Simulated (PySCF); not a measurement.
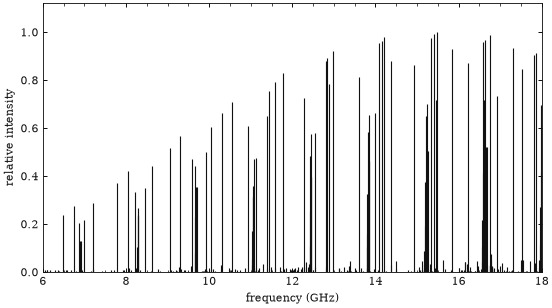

Simulated rotational absorption lines between 6 and 18 GHz at 3 K: rigid rotor with the equilibrium constants and dipole of one optimised conformer (PBE0-D3(BJ)/def2-SVP, PySCF 2.14.0), commonest isotopes; no centrifugal distortion, hyperfine structure, internal rotation or nuclear-spin weights; lines within 1 MHz of each other are summed.

Which molecule gives this spectrum?
A. C₂H₄BCl₃, SMILES ClCCB(Cl)Cl
B. B₂SiNH₇O, SMILES BOBN[SiH3]
C. C₅H₈Si, SMILES C#CC1C[SiH2]C1
D. C₅H₅B, SMILES C#CBC#CC

Answer. Option A. Rotational constants A, B, C = 3.091, 0.7610, 0.6154 GHz, |μa|, |μb|, |μc| = 0.75, 0.18, 0.02 D.

Known limits of this run: coarse grid, loose stop and no frequency check, small forces are noise and the end may be a saddle.

Time and hardware: 4 timed runs behind this (PBE0-D3(BJ)/def2-SVP geometry optimisation; inputs of 10 to 14 atoms) took 23 s to 1.8 min of wall time each, on one thread of Arm Neoverse V1 or Arm Neoverse V2. The hosts were shared, so the times are rough.
